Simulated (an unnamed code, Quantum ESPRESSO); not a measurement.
# Cl-SiSi-Cl chair, 1 layer: the energy at a withheld member of a series

**Set-up.** Quantum ESPRESSO 7.5, PBE, GBRV ultrasoft. Cell and atoms are first relaxed; each strained cell is then held and the atoms relax in it. A periodic run with 15 Å of vacuum in the starting cell gives the vacuum levels, and bands follow along a path. The series steps biaxial strain. Energies count from the lowest.

| biaxial strain | energy (eV) |
| --- | --- |
| -4 % | 0.1044 |
| -3 % | 0.0575 |
| -2 % | 0.0251 |
| 0 % | 0.0000 |
| 1 % | 0.0056 |
| 2 % | 0.0221 |
| 3 % | 0.0486 |
| 4 % | 0.0843 |

**Question.** What is the energy at −1 %?

**Fit.** The rows at -2 % and 0 % give a slope of (0.0000 − (0.0251))/(0 − (−2)) = −0.01255, so a straight line gives 0.0126 eV. A parabola through these and the row at -3 % gives 0.0059 eV.

What the calculation gave: 0.0062 eV. The line misses by +0.0064 and the parabola by −0.0003 eV. The parabola does better.

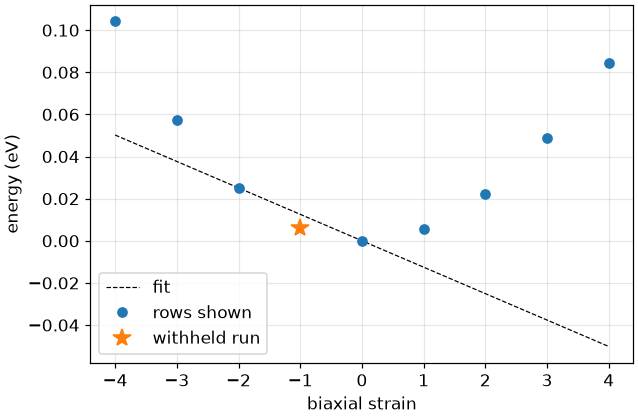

The rows shown, the fit and the withheld run.

**Limits.** Semilocal gaps are too small; the 1×1 cell can't ripple over many cells under compression as a free sheet would. No spin-orbit coupling.

Wall times in the study that this comes from, which may hold more runs than are used here (PBE, SiCl, 4 atoms), all on 4 MPI ranks of Intel Xeon Platinum 8488C (Sapphire Rapids), shared host:

| program | run | k-mesh | cutoff | runs | wall time |
| --- | --- | --- | --- | --- | --- |
| Quantum ESPRESSO's pw.x | relaxation of atoms | 12×12×1 | 50 Ry | 9 | 33 s to 3.1 min each |
| Quantum ESPRESSO's pw.x | SCF | 12×12×1 | 40 Ry | 9 | 18 to 28 s each |
| Quantum ESPRESSO's pp.x | post-processing | – | – | 9 | 1.7 to 2.3 s each |
| Quantum ESPRESSO's pw.x | bands at fixed density | – | 40 Ry | 9 | 18 to 29 s each |

Each time is that of one step. Some steps read the files of earlier runs, which need not all be listed here.
